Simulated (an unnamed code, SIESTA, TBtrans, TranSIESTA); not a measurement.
## two Ag(100) faces with their outer planes 3.3 Å apart: electron transport

Which level of theory is enough for the transmission of two Ag(100) faces with their outer planes 3.3 Å apart? The current runs along the third cell vector; the first and last atoms are layers of the leads.

Program: SIESTA 5.4.2, TranSIESTA 5.4.2, TBtrans 5.4.2 and the unnamed code. Level of theory: PBE, numerical atomic orbitals (DZP), PseudoDojo norm-conserving files converted to PSML; other levels are named step by step, in the first sound run; inputs show where later runs differ. Results are calculated unless marked as measured.

## (1) Set-up

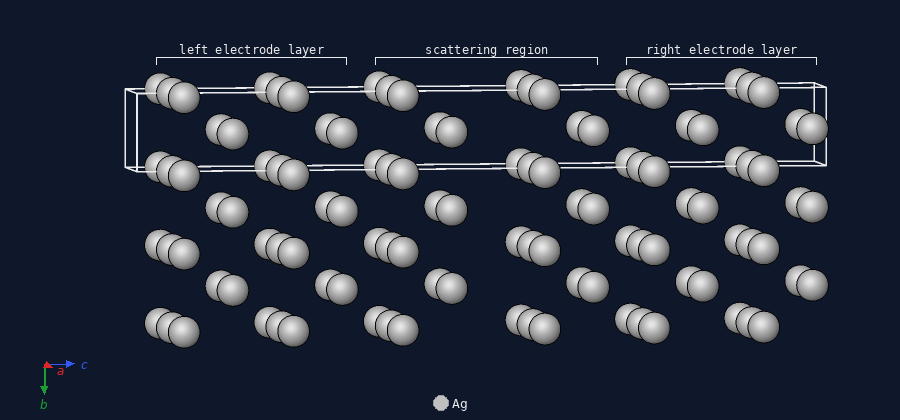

Start, viewed from the side, with the c axis across the page; silver light grey. 2×3×1 cells are drawn. Some periodic images of atoms are drawn too.

The cell holds 12 atoms: 12 Ag. Cell: a = 2.934 Å, b = 2.934 Å, c = 26.125 Å, α = 90.0°, β = 90.0°, γ = 90.0°. Regions: left electrode layer, 4 atoms (4 Ag); scattering region, 4 atoms (4 Ag); right electrode layer, 4 atoms (4 Ag). The structure's axis is c.

As a file:

```xyz
12
Lattice="2.9345 0.0000 0.0000 0.0000 2.9345 0.0000 0.0000 0.0000 26.1250" Properties=species:S:1:pos:R:3 pbc="T T T"
Ag    0.0000    0.0000    1.0375
Ag    1.4672    1.4672    3.1125
Ag    0.0000    0.0000    5.1875
Ag    1.4672    1.4672    7.2625
Ag    0.0000    0.0000    9.3375
Ag    1.4672    1.4672   11.4125
Ag    0.0000    0.0000   14.7125
Ag    1.4672    1.4672   16.7875
Ag    0.0000    0.0000   18.8625
Ag    1.4672    1.4672   20.9375
Ag    0.0000    0.0000   23.0125
Ag    1.4672    1.4672   25.0875
```

## (2) One principal layer of the lead

The half-infinite leads enter through self-energies, which come from the Hamiltonian of one bulk principal layer. This run also gives the lead's Fermi level, to which the junction is matched.

ELEC.fdf reads:

```
SystemLabel ELEC
NumberOfAtoms 4
NumberOfSpecies 1
%block ChemicalSpeciesLabel
  1 47 Ag
%endblock ChemicalSpeciesLabel
LatticeConstant 1.0 Ang
%block LatticeVectors
  2.934493 0.000000 0.000000
  0.000000 2.934493 0.000000
  0.000000 0.000000 8.300000
%endblock LatticeVectors
AtomicCoordinatesFormat Ang
%block AtomicCoordinatesAndAtomicSpecies
  0.000000 0.000000 1.037500 1
  1.467247 1.467247 3.112500 1
  0.000000 0.000000 5.187500 1
  1.467247 1.467247 7.262500 1
%endblock AtomicCoordinatesAndAtomicSpecies
XC.Functional GGA
XC.Authors PBE
PAO.BasisSize DZP
PAO.EnergyShift 0.01 Ry
PAO.SplitNorm 0.15
Mesh.Cutoff 300 Ry
ElectronicTemperature 300 K
Spin non-polarized
MaxSCFIterations 200
SCF.MustConverge true
SCF.DM.Tolerance 0.0001
SCF.H.Tolerance 0.001 eV
SCF.Mixer.Method Pulay
SCF.Mixer.Weight 0.05
SCF.Mixer.History 10
WriteMullikenPop 1
%block kgrid.MonkhorstPack
  10 0 0 0.0
  0 10 0 0.0
  0 0 12 0.0
%endblock kgrid.MonkhorstPack
Diag.ParallelOverK true
TS.HS.Save true
TS.DE.Save true
```

On the command line:

```bash
$ OMP_NUM_THREADS=1 mpirun -n 4 siesta ELEC.fdf > dzp.lead.out
```

Output:

```text
[set-up: chosen lines alone; mixer, timer, moment and ruler lines and repeats of a warning are left out throughout]
                           *  WELCOME TO SIESTA  *
reinit: Reading from file ELEC.fdf
reinit: System Label: ELEC
Semicore shell(s) with  8 electrons included in the valence for Ag
%block PAO.Basis                 # Define Basis set
# WARNING: This information might be incomplete!
Ag                    5                    # Species label, number of l-shells
 n=4   0   1                         # n, l, Nzeta
   2.481
   1.000
 n=5   0   2                         # n, l, Nzeta
   6.899      5.057
   1.000      1.000
 n=4   1   1                         # n, l, Nzeta
   2.799
   1.000
 n=5   1   1                         # n, l, Nzeta
   6.899
   1.000
 n=4   2   2                         # n, l, Nzeta
   4.369      2.859
   1.000      1.000
%endblock PAO.Basis
siesta: System type = bulk
initatomlists: Number of atoms, orbitals, and projectors:      4    76    72
redata: Spin configuration                          = none
redata: Mesh Cutoff                                 =   300.0000 Ry
redata: Max. number of SCF Iter                     =      200
Total number of electrons:    76.000000
siesta: k-grid: Number of k-points = 660
Attempting to read DM from file... Failed...
InitMesh: MESH = 32 x 32 x 90 = 92160
InitMesh: Mesh cutoff (required, used) =   300.000   324.961 Ry
[...]
iscf     Eharris(eV)        E_KS(eV)     FreeEng(eV)     dDmax    Ef(eV) dHmax(eV)
   scf:    1   -16813.320232   -16851.165799   -16851.169109  1.344893 -0.320933 13.184916
   scf:    2   -16860.070717   -16855.728457   -16855.730987  0.179246 -0.621966 11.371244
   scf:    3   -16873.970710   -16868.509598   -16868.513023  0.853239 -1.947045  0.536641
   scf:    4   -16868.221364   -16868.425286   -16868.428471  0.082885 -2.102119  0.939258
   scf:    5   -16868.576825   -16868.511838   -16868.515224  0.074983 -2.140348  0.404751
   scf:    6   -16868.531860   -16868.528106   -16868.531487  0.037732 -2.114794  0.048035
   scf:    7   -16868.525503   -16868.527459   -16868.530846  0.013138 -2.123498  0.095260
mix: Pulay -- inversion failed, > SVD [rank/size] 4 / 6
   scf:    8   -16868.528881   -16868.528330   -16868.531717  0.004719 -2.115135  0.020217
   scf:    9   -16868.528412   -16868.528379   -16868.531765  0.001922 -2.115201  0.005192
   scf:   10   -16868.528385   -16868.528383   -16868.531769  0.000609 -2.115231  0.000480
   scf:   11   -16868.528383   -16868.528383   -16868.531768  0.000185 -2.115243  0.000938
   scf:   12   -16868.528383   -16868.528383   -16868.531768  0.000060 -2.115252  0.001376
   scf:   13   -16868.528383   -16868.528383   -16868.531769  0.000138 -2.115308  0.000025
   scf:   14   -16868.528383   -16868.528383   -16868.531769  0.000000 -2.115308  0.000022
SCF Convergence by DM+H criterion
max |DM_out - DM_in|         :     0.0000004490
max |H_out - H_in|      (eV) :     0.0000222612
SCF cycle converged after 14 iterations
[...]
siesta: E_KS(eV) =           -16868.5284
[...]
Max    0.003263    constrained
[...]
siesta: Final energy (eV):
siesta:  Band Struct. =   -2409.512010
siesta:       Kinetic =    5764.240792
siesta:       Hartree =    3974.361369
siesta:         Edftu =       0.000000
siesta:       Eso     =       0.000000
siesta:    Ext. field =       0.000000
siesta:         Exch. =   -2381.760630
siesta:         Corr. =    -137.866713
siesta:     Bulk bias =       0.000000
siesta:   Exch.-corr. =   -2519.627343
siesta:  Ion-electron =  -14013.649716
siesta:       Ion-ion =  -10073.853485
siesta:       Ekinion =       0.000000
siesta: D3 dispersion =       0.000000
siesta:         Total =  -16868.528383
siesta:         Fermi =      -2.115308
[...]
WARNING: BASIS_ENTHALPY and BASIS_HARRIS_ENTHALPY files are deprecated. They will be removed in future releases.
[...]
Mulliken Atomic Populations:
Atom #   charge [q] valence [e]  Species
     1    -0.000000   19.000000  Ag
     2     0.000000   19.000000  Ag
     3    -0.000000   19.000000  Ag
     4     0.000000   19.000000  Ag
--------------------
 Total    -0.000000
[...]
Job completed
Job completed
```

Elapsed: 13 s, on 4 MPI ranks of Arm Neoverse V2, shared host; peak memory 0.67 GiB.

This step gave:

```yaml
free_energy: -16868.5318 eV
fermi_energy: -2.115 eV
orbitals: 76
largest_coupling_past_the_next_principal_layer: 0 eV
```

SIESTA lists orbital radii in bohr. The longest on the lead's atoms, 6.90 bohr, is 3.65 Å, so two such orbitals overlap up to 7.30 Å; the nearest atoms of layers two apart are 10.58 Å apart. The projectors of the pseudopotentials let the Hamiltonian reach a little farther than the overlap.

The open system couples each principal layer to its neighbours alone. The stored Hamiltonian has no element past the next layer.

[end of part 1 of 5]

[Logs are printed without paths, hosts, clocks, repeated set-up lines and the standing remarks that a program may print on its own settings, such as how far it seeks lower states.]

[Hosts, paths, dates, database ids (printed as entryN), source tags and the programs' standing remarks are cut or masked in the printed files.]

[The hand estimate by Mott's formula is printed only where it lies within 25 % of the full integral.]
